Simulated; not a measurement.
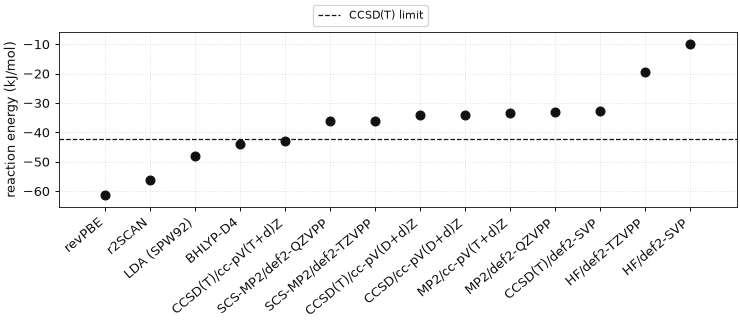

Electronic reaction energy of SiH₃F (F[SiH3]) + H ([H]) [doublet] → SiH₂F (F[SiH2]) [doublet] + H₂ ([H][H]) (SMILES in brackets) at several levels (functionals in def2-TZVPP unless a basis is named), isolated molecules at PBE0-D4 triple-zeta geometries, minima by their frequencies, no zero-point or thermal terms. The line is frozen-core CCSD(T) at the basis limit (scheme: direct). No dispersion term is added to revPBE and r2SCAN. The distance of CCSD(T)/cc-pV(T+d)Z, SCS-MP2/def2-QZVPP, SCS-MP2/def2-TZVPP, CCSD(T)/cc-pV(D+d)Z, CCSD/cc-pV(D+d)Z, MP2/cc-pV(T+d)Z, MP2/def2-QZVPP, CCSD(T)/def2-SVP and HF/def2-SVP to the limit includes basis error.

> Which level comes closest to the line (CCSD(T) limit), and which misses most?

Closest CCSD(T)/cc-pV(T+d)Z (−42.9 kJ/mol), against −42.2 kJ/mol; farthest HF/def2-SVP (−9.8 kJ/mol).

> What range do the values span, the line included?

From −61.4 kJ/mol (revPBE) to −9.8 kJ/mol (HF/def2-SVP).
